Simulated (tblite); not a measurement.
## Geometry relaxation, with input and output: C5CoN5 (charge −3) (part 1 of 4)

- system: C5CoN5, charge −3, multiplicity 2
- method: GFN1-xTB, R-SCC (tblite 0.8.0)

The run did not end well. The geometry comes from this level: GFN2-xTB.

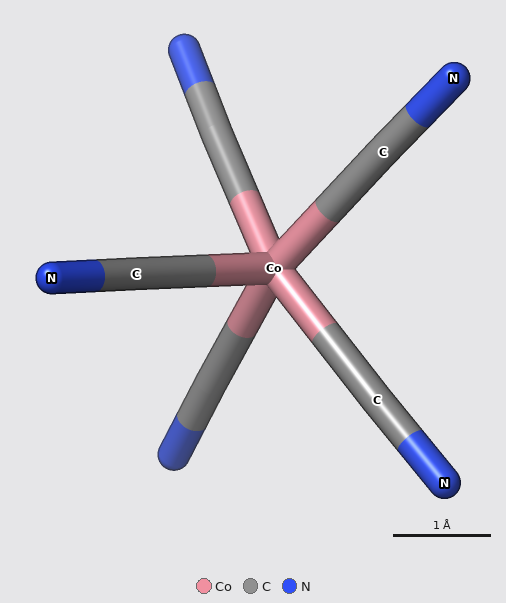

Figure 1. The starting structure (stick view, seen at a tilt). Sticks mark near contacts. Bond lengths as drawn: C–Co 1.85 to 1.91 Å and C–N 1.17 Å.

The input (script.py):
```python
import json
import numpy as np
from ase.io import read
from tblite.ase import TBLite
from ase.units import kcal, mol as mol_
from ase.units import Debye
from ase.optimize import MDMin

system = read("molecule.xyz")
start = system.get_positions()

system.calc = TBLite(method="GFN1-xTB", charge=-3, multiplicity=2, verbosity=0)
opt = MDMin(system, trajectory="opt.traj", logfile="-")
done = opt.run(fmax=0.05, steps=300)
print("converged:", done, "after", opt.nsteps, "steps")
print(f"Potential energy: {system.get_potential_energy() / (kcal / mol_):.6f} kcal/mol")
print(f"Dipole: {np.linalg.norm(system.get_dipole_moment()) / Debye:.4f} D")
for a, q in zip(system, system.get_charges()):
    print(f"{a.symbol}{a.index + 1} {q:+.4f}")
print("Final positions (angstrom):")
for a in system:
    print(f"{a.symbol:<2} {a.x:12.6f} {a.y:12.6f} {a.z:12.6f}")
print(f"largest displacement {np.linalg.norm(system.positions - start, axis=1).max():.4f} angstrom")
json.dump(dict(energy=system.get_potential_energy(), forces=system.get_forces().tolist(), dipole=system.get_dipole_moment().tolist(), charges=system.get_charges().tolist(),
               symbols=system.get_chemical_symbols(), start=start.tolist(), final=system.positions.tolist(), success=bool(done)), open("results.json", "w"))
```

File molecule.xyz:
```
11

Co    -0.000050     0.001800    -0.134750
C     -0.005440    -0.010370     1.771840
N     -0.004720    -0.024700     2.938900
C      1.819620     0.008410    -0.446400
N      2.963280     0.013310    -0.682510
C     -0.003250     1.822340    -0.440540
N     -0.005650     2.966420    -0.674850
C     -1.817850    -0.001850    -0.458410
N     -2.959170    -0.003320    -0.705670
C      0.005840    -1.814550    -0.463740
N      0.007380    -2.957490    -0.703850
```

Hardware: 1 thread of Intel Xeon @ 2.50GHz (Skylake/Cascade Lake), 189 GiB of memory available, shared host.

Launch command:
```bash
python script.py
```

What the program printed:
```
Step     Time          Energy          fmax
MDMin:    0 20:01:03     -820.726812        0.556817
MDMin:    1 20:01:03     -820.749493        0.985464
MDMin:    2 20:01:03     -820.239322        7.415309
MDMin:    3 20:01:03     -810.005370       13.954212
MDMin:    4 20:01:03     -815.513099       25.789431
MDMin:    5 20:01:03     -813.319422       13.732773
MDMin:    6 20:01:03     -815.265202       25.481254
MDMin:    7 20:01:03     -812.906083       13.362947
MDMin:    8 20:01:03     -813.093851       31.750171
MDMin:    9 20:01:03     -814.154169       12.937937
MDMin:   10 20:01:03     -810.940519       34.395143
MDMin:   11 20:01:03     -813.528996       12.597747
MDMin:   12 20:01:03     -809.293501       38.334033
MDMin:   13 20:01:03     -814.247466       12.382257
MDMin:   14 20:01:03     -807.887938       39.037785
MDMin:   15 20:01:03     -813.518694       12.206501
MDMin:   16 20:01:04     -807.266644       40.898511
MDMin:   17 20:01:04     -814.032516       12.137387
MDMin:   18 20:01:04     -806.654978       40.674549
MDMin:   19 20:01:04     -813.475936       12.004611
MDMin:   20 20:01:04     -806.286626       42.005978
MDMin:   21 20:01:04     -813.907273       12.004204
MDMin:   22 20:01:04     -806.070123       41.348506
MDMin:   23 20:01:04     -813.419714       11.889197
MDMin:   24 20:01:04     -805.782548       42.496899
MDMin:   25 20:01:04     -813.815998       11.919836
MDMin:   26 20:01:04     -805.736404       41.708970
MDMin:   27 20:01:04     -813.380900       11.812246
MDMin:   28 20:01:04     -805.455471       42.794543
MDMin:   29 20:01:04     -813.750032       11.859782
MDMin:   30 20:01:04     -805.505452       41.962985
MDMin:   31 20:01:04     -813.358262       11.774692
MDMin:   32 20:01:04     -805.335758       42.776347
MDMin:   33 20:01:04     -813.665747       11.826198
MDMin:   34 20:01:04     -805.441989       41.973242
MDMin:   35 20:01:04     -813.324992       11.782451
MDMin:   36 20:01:04     -805.510521       42.268689
MDMin:   37 20:01:04     -813.532859       11.825154
MDMin:   38 20:01:04     -805.631910       41.591318
MDMin:   39 20:01:04     -813.263945       11.792783
MDMin:   40 20:01:04     -805.715363       41.784227
MDMin:   41 20:01:04     -813.430174       11.828625
MDMin:   42 20:01:04     -805.815904       41.280866
MDMin:   43 20:01:04     -813.236124       11.789519
MDMin:   44 20:01:04     -805.777669       41.624893
MDMin:   45 20:01:04     -813.394515       11.819642
MDMin:   46 20:01:04     -805.838365       41.299498
MDMin:   47 20:01:04     -813.266344       11.767827
MDMin:   48 20:01:04     -805.637050       41.877135
MDMin:   49 20:01:04     -813.428915       11.793078
MDMin:   50 20:01:04     -805.656806       41.682389
MDMin:   51 20:01:04     -813.341333       11.734318
MDMin:   52 20:01:04     -805.352005       42.399427
MDMin:   53 20:01:04     -813.501092       11.755490
MDMin:   54 20:01:04     -805.346889       42.248559
MDMin:   55 20:01:04     -813.419677       11.703799
MDMin:   56 20:01:04     -805.071511       42.888018
MDMin:   57 20:01:04     -813.558711       11.721791
MDMin:   58 20:01:04     -805.066622       42.705380
MDMin:   59 20:01:04     -813.461557       11.688939
MDMin:   60 20:01:04     -804.932401       43.087393
MDMin:   61 20:01:04     -813.565775       11.704895
MDMin:   62 20:01:04     -804.947579       42.850890
MDMin:   63 20:01:04     -813.454650       11.691759
MDMin:   64 20:01:04     -804.967800       42.955111
MDMin:   65 20:01:04     -813.522984       11.706524
MDMin:   66 20:01:04     -805.009228       42.687946
MDMin:   67 20:01:04     -813.413423       11.705675
MDMin:   68 20:01:04     -805.118656       42.617780
MDMin:   69 20:01:05     -813.454039       11.719662
MDMin:   70 20:01:05     -805.181602       42.359954
MDMin:   71 20:01:05     -813.363548       11.721247
MDMin:   72 20:01:05     -805.291741       42.256551
MDMin:   73 20:01:05     -813.387751       11.734591
MDMin:   74 20:01:05     -805.366152       42.046389
MDMin:   75 20:01:05     -813.330127       11.730250
MDMin:   76 20:01:05     -805.401526       42.085911
MDMin:   77 20:01:05     -813.376846       11.733285
MDMin:   78 20:01:05     -805.378428       42.065203
MDMin:   79 20:01:05     -813.349591       11.722518
MDMin:   80 20:01:05     -805.334935       42.245743
MDMin:   81 20:01:05     -813.414126       11.716808
MDMin:   82 20:01:05     -805.230055       42.363601
MDMin:   83 20:01:05     -813.401652       11.704752
MDMin:   84 20:01:05     -805.158820       42.576375
MDMin:   85 20:01:05     -813.462858       11.696376
MDMin:   86 20:01:05     -805.037130       42.709525
MDMin:   87 20:01:05     -813.446801       11.689511
MDMin:   88 20:01:05     -805.004177       42.832444
MDMin:   89 20:01:05     -813.487753       11.683664
MDMin:   90 20:01:05     -804.920638       42.891146
MDMin:   91 20:01:05     -813.459932       11.684797
MDMin:   92 20:01:05     -804.956629       42.879477
MDMin:   93 20:01:05     -813.479071       11.682389
MDMin:   94 20:01:05     -804.920258       42.860084
MDMin:   95 20:01:05     -813.443581       11.689747
MDMin:   96 20:01:05     -805.009691       42.753045
MDMin:   97 20:01:05     -813.450547       11.688245
MDMin:   98 20:01:05     -804.993016       42.716137
MDMin:   99 20:01:05     -813.419572       11.697187
MDMin:  100 20:01:05     -805.090057       42.595107
MDMin:  101 20:01:05     -813.424728       11.693838
MDMin:  102 20:01:05     -805.062557       42.589084
MDMin:  103 20:01:05     -813.402166       11.702503
MDMin:  104 20:01:05     -805.149247       42.490653
MDMin:  105 20:01:05     -813.412004       11.695435
MDMin:  106 20:01:05     -805.090410       42.542750
MDMin:  107 20:01:05     -813.397702       11.703713
MDMin:  108 20:01:05     -805.165608       42.471194
MDMin:  109 20:01:05     -813.413583       11.692400
MDMin:  110 20:01:05     -805.069829       42.589793
MDMin:  111 20:01:05     -813.408022       11.700180
MDMin:  112 20:01:05     -805.131940       42.540301
MDMin:  113 20:01:05     -813.426175       11.685852
MDMin:  114 20:01:05     -805.011531       42.707702
MDMin:  115 20:01:05     -813.428837       11.693083
MDMin:  116 20:01:05     -805.060684       42.667228
MDMin:  117 20:01:05     -813.442446       11.678405
MDMin:  118 20:01:05     -804.941610       42.843969
MDMin:  119 20:01:05     -813.451015       11.685132
MDMin:  120 20:01:05     -804.980722       42.796769
MDMin:  121 20:01:05     -813.453947       11.673060
MDMin:  122 20:01:06     -804.890754       42.938520
MDMin:  123 20:01:06     -813.464763       11.679420
MDMin:  124 20:01:06     -804.924877       42.873573
MDMin:  125 20:01:06     -813.454898       11.671791
MDMin:  126 20:01:06     -804.879977       42.952054
MDMin:  127 20:01:06     -813.464346       11.677959
MDMin:  128 20:01:06     -804.914347       42.867634
MDMin:  129 20:01:06     -813.444472       11.674718
MDMin:  130 20:01:06     -804.911817       42.882223
MDMin:  131 20:01:06     -813.450311       11.680836
MDMin:  132 20:01:06     -804.949920       42.785534
MDMin:  133 20:01:06     -813.426600       11.680263
MDMin:  134 20:01:06     -804.971259       42.760447
MDMin:  135 20:01:06     -813.428500       11.686389
MDMin:  136 20:01:06     -805.013887       42.663934
MDMin:  137 20:01:06     -813.408021       11.685933
MDMin:  138 20:01:06     -805.033315       42.636450
MDMin:  139 20:01:06     -813.407349       11.692031
MDMin:  140 20:01:06     -805.078675       42.553212
MDMin:  141 20:01:06     -813.395771       11.689240
MDMin:  142 20:01:06     -805.072383       42.560088
MDMin:  143 20:01:06     -813.394960       11.695199
MDMin:  144 20:01:06     -805.116906       42.499478
MDMin:  145 20:01:06     -813.394732       11.688529
MDMin:  146 20:01:06     -805.070863       42.564723
MDMin:  147 20:01:06     -813.396430       11.694209
MDMin:  148 20:01:06     -805.110498       42.528659
MDMin:  149 20:01:06     -813.405664       11.683621
MDMin:  150 20:01:06     -805.025986       42.654038
MDMin:  151 20:01:06     -813.411713       11.688904
MDMin:  152 20:01:06     -805.057793       42.635305
MDMin:  153 20:01:06     -813.424456       11.676052
MDMin:  154 20:01:06     -804.952569       42.797040
MDMin:  155 20:01:06     -813.434974       11.680899
MDMin:  156 20:01:06     -804.976160       42.781462
MDMin:  157 20:01:06     -813.443493       11.668593
MDMin:  158 20:01:06     -804.878443       42.937993
MDMin:  159 20:01:06     -813.456621       11.673068
MDMin:  160 20:01:06     -804.896413       42.910581
MDMin:  161 20:01:06     -813.454969       11.664092
MDMin:  162 20:01:06     -804.832666       43.020652
MDMin:  163 20:01:06     -813.467704       11.668302
MDMin:  164 20:01:06     -804.849289       42.972650
MDMin:  165 20:01:06     -813.454371       11.663963
MDMin:  166 20:01:06     -804.831220       43.015404
MDMin:  167 20:01:06     -813.463994       11.668119
MDMin:  168 20:01:06     -804.850954       42.947103
MDMin:  169 20:01:06     -813.442234       11.667960
MDMin:  170 20:01:06     -804.872377       42.927924
MDMin:  171 20:01:06     -813.447222       11.672187
MDMin:  172 20:01:06     -804.897856       42.847789
MDMin:  173 20:01:06     -813.423250       11.674272
MDMin:  174 20:01:06     -804.938485       42.794246
MDMin:  175 20:01:06     -813.423800       11.678606
MDMin:  176 20:01:06     -804.969794       42.715174
MDMin:  177 20:01:07     -813.404430       11.680348
MDMin:  178 20:01:07     -805.003710       42.665301
MDMin:  179 20:01:07     -813.402219       11.684733
MDMin:  180 20:01:07     -805.038553       42.600343
MDMin:  181 20:01:07     -813.392754       11.683745
MDMin:  182 20:01:07     -805.042722       42.590159
MDMin:  183 20:01:07     -813.390384       11.688051
MDMin:  184 20:01:07     -805.077188       42.548409
MDMin:  185 20:01:07     -813.392897       11.682889
MDMin:  186 20:01:07     -805.038675       42.604945
MDMin:  187 20:01:07     -813.395390       11.686178
MDMin:  188 20:01:07     -805.060393       42.597617
MDMin:  189 20:01:07     -813.406979       11.677259
MDMin:  190 20:01:07     -804.984806       42.716914
MDMin:  191 20:01:07     -813.416219       11.679202
MDMin:  192 20:01:07     -804.989206       42.736390
MDMin:  193 20:01:07     -813.429578       11.668849
MDMin:  194 20:01:07     -804.900594       42.871543
MDMin:  195 20:01:07     -813.437970       11.671815
MDMin:  196 20:01:07     -804.912815       42.870992
MDMin:  197 20:01:07     -813.446289       11.662372
MDMin:  198 20:01:07     -804.835438       42.993483
MDMin:  199 20:01:07     -813.455991       11.665396
MDMin:  200 20:01:07     -804.846535       42.975833
MDMin:  201 20:01:07     -813.454574       11.659047
MDMin:  202 20:01:07     -804.801397       43.054514
MDMin:  203 20:01:07     -813.464012       11.661928
MDMin:  204 20:01:07     -804.811804       43.017787
MDMin:  205 20:01:07     -813.452174       11.659674
MDMin:  206 20:01:07     -804.807304       43.036714
MDMin:  207 20:01:07     -813.458881       11.662560
MDMin:  208 20:01:07     -804.820883       42.982062
MDMin:  209 20:01:07     -813.439901       11.663826
MDMin:  210 20:01:07     -804.849809       42.948474
MDMin:  211 20:01:07     -813.442616       11.666821
MDMin:  212 20:01:07     -804.868755       42.883855
MDMin:  213 20:01:07     -813.422141       11.669826
MDMin:  214 20:01:07     -804.912414       42.823197
MDMin:  215 20:01:07     -813.421079       11.672954
MDMin:  216 20:01:07     -804.936684       42.760169
MDMin:  217 20:01:07     -813.405136       11.675411
MDMin:  218 20:01:07     -804.972095       42.706153
MDMin:  219 20:01:07     -813.401790       11.678611
MDMin:  220 20:01:07     -804.999556       42.656220
MDMin:  221 20:01:07     -813.394971       11.678448
MDMin:  222 20:01:07     -805.006689       42.640219
MDMin:  223 20:01:07     -813.391641       11.681599
MDMin:  224 20:01:08     -805.033796       42.611245
MDMin:  225 20:01:08     -813.395619       11.677596
MDMin:  226 20:01:08     -805.001801       42.661333
MDMin:  227 20:01:08     -813.399365       11.678953
MDMin:  228 20:01:08     -805.008179       42.674230
MDMin:  229 20:01:08     -813.410685       11.671938
MDMin:  230 20:01:08     -804.946220       42.773971
MDMin:  231 20:01:08     -813.419332       11.672303
MDMin:  232 20:01:08     -804.939747       42.805629
MDMin:  233 20:01:08     -813.431375       11.664406
MDMin:  234 20:01:08     -804.869957       42.912581
MDMin:  235 20:01:08     -813.438303       11.665888
MDMin:  236 20:01:08     -804.872948       42.922120
MDMin:  237 20:01:08     -813.445385       11.659053
MDMin:  238 20:01:08     -804.815602       43.011119
MDMin:  239 20:01:08     -813.451685       11.661141
MDMin:  240 20:01:08     -804.823508       42.998310
MDMin:  241 20:01:08     -813.450535       11.656881
MDMin:  242 20:01:08     -804.793291       43.050835
MDMin:  243 20:01:08     -813.456797       11.658882
MDMin:  244 20:01:08     -804.800696       43.022554
MDMin:  245 20:01:08     -813.447236       11.657854
MDMin:  246 20:01:08     -804.802866       43.027774
MDMin:  247 20:01:08     -813.451472       11.659884
MDMin:  248 20:01:08     -804.812865       42.985401
MDMin:  249 20:01:08     -813.436365       11.661542
MDMin:  250 20:01:08     -804.840691       42.950391
MDMin:  251 20:01:08     -813.437569       11.663679
MDMin:  252 20:01:08     -804.855000       42.903692
MDMin:  253 20:01:08     -813.423194       11.665989
MDMin:  254 20:01:08     -804.887208       42.857899
MDMin:  255 20:01:08     -813.421863       11.668227
MDMin:  256 20:01:08     -804.905200       42.809662
MDMin:  257 20:01:08     -813.409244       11.670591
MDMin:  258 20:01:08     -804.936289       42.761915
MDMin:  259 20:01:08     -813.406126       11.672901
MDMin:  260 20:01:08     -804.956929       42.723327
MDMin:  261 20:01:08     -813.400429       11.673291
MDMin:  262 20:01:08     -804.966646       42.704106
MDMin:  263 20:01:08     -813.397230       11.675580
MDMin:  264 20:01:08     -804.987255       42.682171
MDMin:  265 20:01:08     -813.400277       11.672878
MDMin:  266 20:01:08     -804.965375       42.715772
MDMin:  267 20:01:08     -813.402520       11.673788
MDMin:  268 20:01:08     -804.970029       42.727145
MDMin:  269 20:01:08     -813.411792       11.668556
MDMin:  270 20:01:08     -804.922927       42.802898
MDMin:  271 20:01:08     -813.418360       11.668551
MDMin:  272 20:01:08     -804.915973       42.831913
MDMin:  273 20:01:08     -813.428670       11.662447
MDMin:  274 20:01:08     -804.860939       42.916440
MDMin:  275 20:01:08     -813.434259       11.663232
MDMin:  276 20:01:08     -804.860358       42.929961
MDMin:  277 20:01:08     -813.440910       11.657841
MDMin:  278 20:01:09     -804.813970       43.001146
MDMin:  279 20:01:09     -813.445603       11.659294
MDMin:  280 20:01:09     -804.819031       42.994735
MDMin:  281 20:01:09     -813.445790       11.655834
MDMin:  282 20:01:09     -804.793317       43.038713
MDMin:  283 20:01:09     -813.450754       11.657213
MDMin:  284 20:01:09     -804.797608       43.019956
MDMin:  285 20:01:09     -813.443968       11.656335
MDMin:  286 20:01:09     -804.798024       43.026221
MDMin:  287 20:01:09     -813.447530       11.657736
MDMin:  288 20:01:09     -804.804143       42.995467
MDMin:  289 20:01:09     -813.435759       11.659138
MDMin:  290 20:01:09     -804.826615       42.967618
MDMin:  291 20:01:09     -813.436952       11.660630
MDMin:  292 20:01:09     -804.836176       42.935008
MDMin:  293 20:01:09     -813.426607       11.662252
MDMin:  294 20:01:09     -804.859054       42.903033
MDMin:  295 20:01:09     -813.425950       11.663820
MDMin:  296 20:01:09     -804.871327       42.869215
MDMin:  297 20:01:09     -813.416863       11.665485
MDMin:  298 20:01:09     -804.893426       42.835749
MDMin:  299 20:01:09     -813.414893       11.667109
MDMin:  300 20:01:09     -804.907664       42.801764
converged: False after 300 steps
Potential energy: -18561.611822 kcal/mol
Dipole: 1.4117 D
Co1 -0.5055
C2 +0.0508
N3 -0.5879
C4 +0.0863
N5 -0.5767
C6 +0.0869
N7 -0.5753
C8 +0.0863
N9 -0.5767
C10 +0.0870
N11 -0.5752
Final positions (angstrom):
Co     0.000323     0.000888    -0.121777
C     -0.005533    -0.012981     1.978817
N     -0.007905    -0.019983     2.960478
C      2.010460     0.008704    -0.485194
N      2.970605     0.012903    -0.705016
C     -0.003887     2.013667    -0.478478
N     -0.005830     2.971419    -0.694241
C     -2.007368    -0.001723    -0.498454
N     -2.965975    -0.002608    -0.724914
C      0.006180    -2.007544    -0.502268
N      0.008919    -2.962742    -0.728932
largest displacement 0.2070 angstrom
```

Trajectory as extended XYZ (Å, eV, eV/Å), 71 of the 301 frames kept, from step=0 to step=300:
```
11
Properties=species:S:1:pos:R:3:forces:R:3 step=0 energy=-820.72681
Co   -0.0001    0.0018   -0.1348    0.0010   0.0089  -0.4982
C    -0.0054   -0.0104    1.7718    0.0056  -0.0141   0.1310
N    -0.0047   -0.0247    2.9389   -0.0047   0.0026   0.5568
C     1.8196    0.0084   -0.4464    0.2271   0.0022   0.1008
N     2.9633    0.0133   -0.6825    0.4934   0.0013  -0.1461
C    -0.0032    1.8223   -0.4405   -0.0046   0.2337   0.0946
N    -0.0056    2.9664   -0.6748    0.0002   0.4922  -0.1408
C    -1.8178   -0.0019   -0.4584   -0.2242   0.0022   0.0913
N    -2.9592   -0.0033   -0.7057   -0.4928  -0.0012  -0.1448
C     0.0058   -1.8146   -0.4637   -0.0054  -0.2470   0.1111
N     0.0074   -2.9575   -0.7038    0.0046  -0.4808  -0.1558
11
Properties=species:S:1:pos:R:3:forces:R:3 step=4 energy=-815.51310
Co    0.0002    0.0003   -0.1513   -0.0010   0.0351  -0.5168
C    -0.0050   -0.0120    1.8230    0.0040   0.0399  -4.7913
N    -0.0051   -0.0241    2.9563   -0.0039  -0.0492   5.1639
C     1.9212    0.0090   -0.4624  -21.8006  -0.0991   4.6239
N     2.9433    0.0132   -0.6796   21.5989   0.0902  -4.5918
C    -0.0037    1.9262   -0.4571    0.0415 -23.2019   4.8665
N    -0.0056    2.9435   -0.6710   -0.0414  22.9813  -4.8306
C    -1.9187   -0.0018   -0.4758   21.5054   0.0250   4.7551
N    -2.9399   -0.0033   -0.7022  -21.3028  -0.0310  -4.7223
C     0.0056   -1.9214   -0.4802   -0.0512  25.1968   5.4965
N     0.0076   -2.9295   -0.6998    0.0510 -24.9873  -5.4531
11
Properties=species:S:1:pos:R:3:forces:R:3 step=9 energy=-814.15417
Co    0.0003   -0.0010   -0.1335   -0.0411   0.3820  -0.3152
C    -0.0048   -0.0112    1.6899   -0.0096  -0.0897  12.9376
N    -0.0054   -0.0253    3.1009    0.0031   0.1166 -11.8409
C     1.8119    0.0085   -0.4376    9.9381   0.0370  -2.1499
N     3.0936    0.0137   -0.7119   -9.4246  -0.0328   2.0090
C    -0.0035    1.7898   -0.4268   -0.0202  11.3782  -2.4324
N    -0.0059    3.1194   -0.7082    0.0176 -10.6159   2.2347
C    -1.8135   -0.0016   -0.4510   -9.6419  -0.0183  -2.1747
N    -3.0861   -0.0036   -0.7348    9.1757   0.0206   2.0412
C     0.0052   -1.7575   -0.4423    0.0260 -12.3890  -2.7610
N     0.0081   -3.1313   -0.7446   -0.0232  11.2112   2.4516
```

The tblite run behind this (11 atoms in its input) lasted 6.9 s of wall time on one thread of Intel Xeon at 2.5 GHz (Skylake/Cascade Lake). The machine was shared with other jobs, which can slow a run.
